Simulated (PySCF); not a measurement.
Consider C$_{2}$H$_{13}$NSi$_{3}$ (SMILES C[SiH2]N([SiH3])[SiH2]C).

```xyz
19

C    -2.1501   -1.7750    0.5801
Si   -1.8862   -0.0451   -0.1321
N    -0.2145    0.4518   -0.0173
Si    0.1957    2.0896   -0.4601
Si    1.0171   -0.6863    0.4735
C     2.7376    0.0954    0.4242
H    -3.1940   -2.0595    0.4968
H    -1.5608   -2.5186    0.0547
H    -1.8770   -1.8214    1.6289
H    -2.6978    0.9199    0.6216
H    -2.2773   -0.0312   -1.5499
H     0.8136    2.7573    0.6885
H    -1.0415    2.7704   -0.8340
H     1.1158    2.0728   -1.6004
H     0.7280   -1.1292    1.8461
H     0.9892   -1.8361   -0.4436
H     2.9974    0.4270   -0.5755
H     3.4858   -0.6258    0.7369
H     2.8090    0.9533    1.0842
```

Geometry: GFN2-xTB.

Level of theory: PBE0/pcSseg-1, SCF density, gas phase, non-relativistic (PySCF 2.14.0).

**What can the converged electron density and electron localisation function tell about the bonding?**

Si–N (1.75 Å): ρ is about 1 e/Å³ halfway; the ELF peaks at about 0.90 between the atoms; a polar covalent bond.
C–Si (1.89 Å): ρ is about 0.94 e/Å³ halfway; the ELF peaks at about 0.95 between the atoms (a shared electron pair).
C–H (1.09 Å): ρ is about 1.9 e/Å³ halfway; the ELF climbs to about 1 towards the hydrogen, as it does in any bond to H (a covalent bond by its length).
Si–H (1.46 Å): the density is about 0.82 e/Å³ at the midpoint; the ELF climbs to about 1 towards the hydrogen.

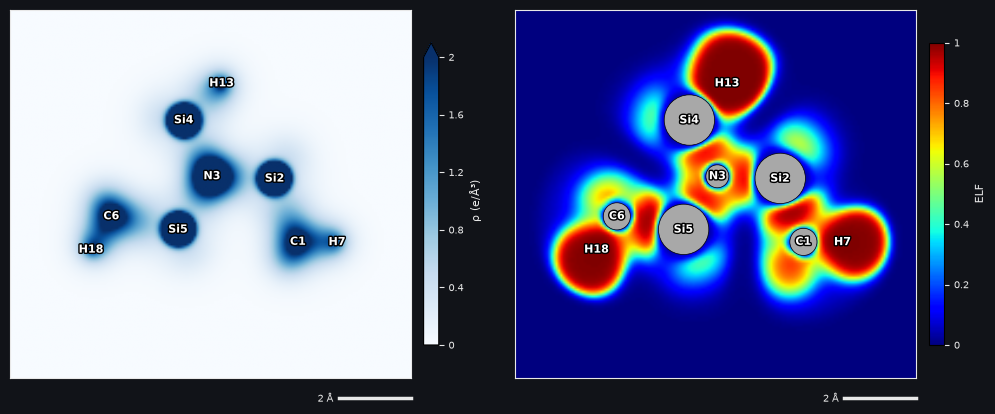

Computed electron density and electron localisation function on the plane of atoms N3, Si4 and H13, in this order. Grey discs cover the atomic cores in the ELF map. 

The PBE0/pcSseg-1 NMR shielding run behind this (19 atoms in its input) took 54 s of wall time on one thread of Arm Neoverse V1, with a peak memory of 0.85 GiB. The host was shared with other jobs, which can slow a run.
